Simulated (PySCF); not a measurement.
```xyz
18

C     2.7526   -0.4343   -0.3404
C     1.5351   -0.9454   -0.3469
C     0.3100   -0.1653   -0.6731
Cl   -0.3502   -0.8115   -2.2134
C    -0.7796   -0.2753    0.4018
C    -0.2017    0.0918    1.7699
O    -1.8498    0.5620    0.1494
Si   -2.7093    0.9394   -1.1925
H     2.9327    0.6054   -0.5586
H     3.6176   -1.0329   -0.1132
H     1.3685   -1.9933   -0.1378
H     0.5385    0.8877   -0.8550
H    -1.1370   -1.3183    0.4248
H     0.5796   -0.6049    2.0587
H     0.2095    1.0979    1.7369
H    -0.9989    0.0680    2.5082
H    -1.9600    1.8138   -2.0900
H    -3.8665    1.5214   -0.5404
```

Geometry: GFN2-xTB.

Method: PySCF, UKS B3LYP, pcH-1 on C Cl H O Si, non-relativistic, mean-field spin-orbit, GIAO.

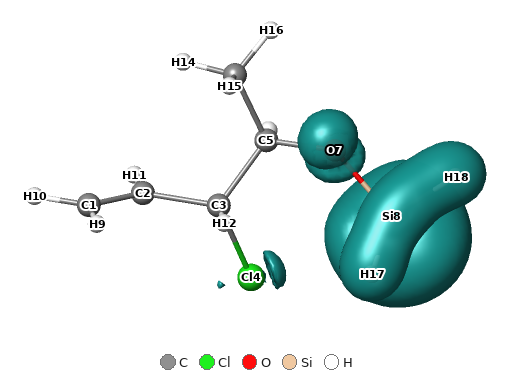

C5H10ClOSi (doublet). Isosurface of the spin density (α minus β) at +0.015 e/Å³ (teal), seen across its widest extent.

Question: Describe the spin distribution.

Answer: The unpaired spin (1 electron) lies mostly on Si8 (about 0.7) and O7 (about 0.1), in electrons by Hirshfeld's partition.

Run time: the PySCF run behind this (18 atoms in its input) took 2 min of wall time on one thread of Arm Neoverse V2, with a peak memory of 1.1 GiB. The host was shared with other jobs.
